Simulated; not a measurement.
System: ScAl2, space group P-6m2, 6 atoms in the cell.

```yaml
crystal:
  lattice:
    - [3.11938, 0.00000, 0.00000]
    - [-1.55969, 2.70147, 0.00000]
    - [0.00000, 0.00000, 13.77964]
  atoms:
    - { symbol: Sc, position: [0.66667, 0.33333, 0.32743] }
    - { symbol: Sc, position: [0.66667, 0.33333, 0.67257] }
    - { symbol: Al, position: [0.33333, 0.66667, 0.84311] }
    - { symbol: Al, position: [0.33333, 0.66667, 0.15689] }
    - { symbol: Al, position: [0.33333, 0.66667, 0.50000] }
    - { symbol: Al, position: [0.66667, 0.33333, 0.00000] }
```

Level of theory: DFT PBE, scalar-relativistic, plane waves, PAW, no spin polarisation, 12×12×4 k mesh, 420 eV cutoff, Gaussian smearing of 0.1 eV.

What does the calculation give for the electronic structure? The path is Γ–M–K–Γ–A–L–H–A|L–M|H–K.

A metal: 6 bands cross the Fermi level along this path. At L the nearest levels lie 0.30 eV below and 0.12 eV above the Fermi level. The density of states at the Fermi level is about 4.5 per eV and cell (mean within 0.25 eV), or 0.75 per atom. By projected weight, the states within 0.3 eV of the Fermi level are Sc (60 %) and Al (40 %).

The structure is an invented one, so it need not be a known or stable phase.

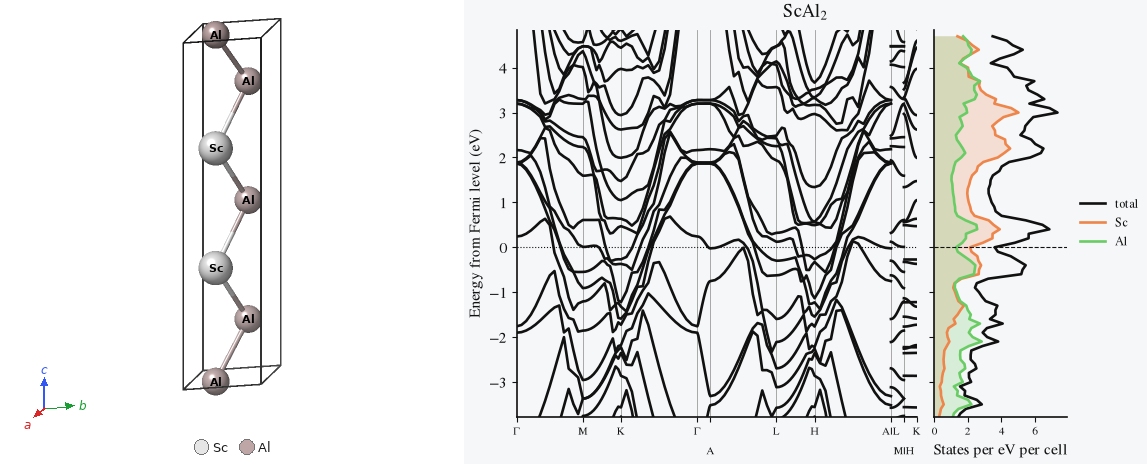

Band structure and density of states, beside the structure. Energies are counted from the Fermi level. The partial curves are projected on Löwdin-orthogonalised atomic shells.

The PBE single point behind this (6 atoms in its input) needed 56 s of wall time on one thread of Intel Xeon 6975P-C (Granite Rapids), with a peak memory of 0.58 GiB. Command: `dft run input.yaml --threads 1 --pin off --max-ram 2560MiB --backend cpu --events-out ev --progress --plain --runs-dir out`. The host was shared with other jobs. The program was a development build.
